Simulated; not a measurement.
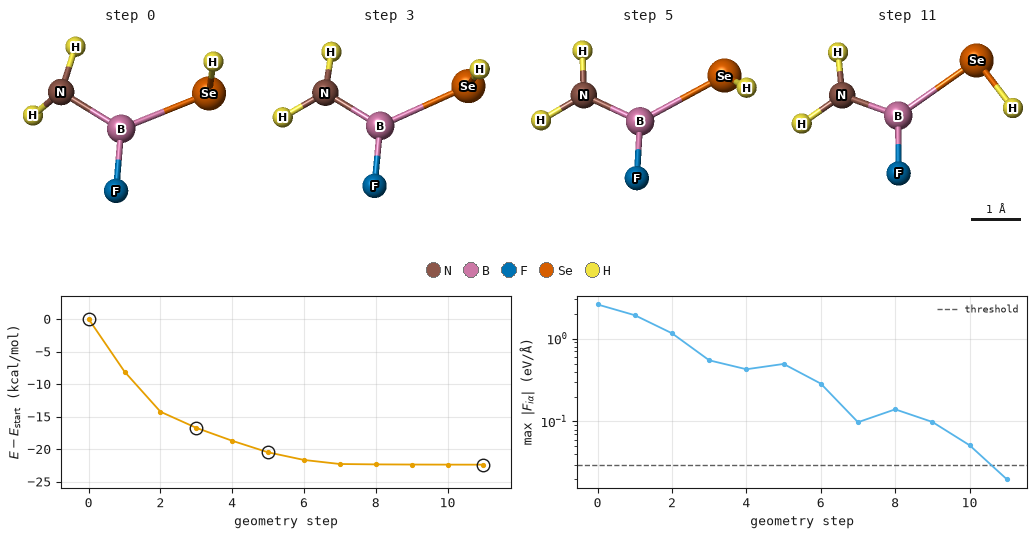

Frames of a relaxation of BNH$_{3}$SeF (coarse preliminary run), marked on the history of the run. The picture is a ball-and-stick view, seen at a tilt.

The start comes from a force field.

Theory: RKS PBE-D4/def2-SVP.

The input:
```yaml
crystal:
  periodic: [false, false, false]
  atoms:
    - {symbol: N, position_ang: [-0.152400, 0.868900, 0.821700]}
    - {symbol: B, position_ang: [0.209100, -0.434700, 0.230800]}
    - {symbol: F, position_ang: [1.017400, -1.317800, 0.990900]}
    - {symbol: Se, position_ang: [-0.305300, -0.967300, -1.618800]}
    - {symbol: H, position_ang: [-0.821900, 1.374400, 0.096500]}
    - {symbol: H, position_ang: [-0.783200, 0.730900, 1.652700]}
    - {symbol: H, position_ang: [0.897600, -0.322400, -2.219600]}
basis:
  gaussian: {orbitals: def2-SVP}
hamiltonian: {xc: pbe, dispersion: d4}
relax: {f_tol: 0.03, max_steps: 200}
```

Run as
```bash
dft run in.yaml --threads 2 --pin off --events-out ev --progress --plain --max-ram 4352MiB
```

Q: What happens along the run?

A: Over 11 geometry steps the energy falls by 22.4 kcal/mol. Largest force component: 2.6 eV/Å at the start, 0.02 eV/Å at the end. H7 moves most after the best rigid fit: 1.07 Å. By element the largest moves are H 1.07 Å, Se 0.84 Å, N 0.41 Å, F 0.38 Å, B 0.27 Å. Near-neighbour distances that change, for instance: N1–H5 1.109 → 1.017 Å, N1–B2 1.476 → 1.405 Å, B2–F3 1.418 → 1.349 Å, N1–H6 1.052 → 1.020 Å. Bond angles that change, for instance: B2–N1–H5 106.8° → 124.2°, H5–N1–H6 102.4° → 114.5°, B2–N1–H6 110.3° → 121.3°. Among other motions, groups turn about B2–Se4 by about 90°. From step 0 to 3: H6 moves most (0.42 Å), energy −16.7 kcal/mol. From step 3 to 5: H7 moves most (0.40 Å), energy −3.76 kcal/mol. From step 5 to 11: H7 moves most (0.49 Å), energy −1.90 kcal/mol.

```csv
step,"E − E(0), kcal/mol","largest force component, eV/Å"
0,0.00,2.5766
1,-8.09,1.9127
2,-14.25,1.1578
3,-16.73,0.5468
4,-18.71,0.4265
5,-20.49,0.4942
6,-21.66,0.2862
7,-22.28,0.0980
8,-22.34,0.1401
9,-22.36,0.0987
10,-22.38,0.0517
11,-22.38,0.0201
```

Cost: the run behind this (7 atoms in its input) took 16 s on 2 threads of AMD EPYC 7R32. The host was shared with other jobs. The program was a development build.
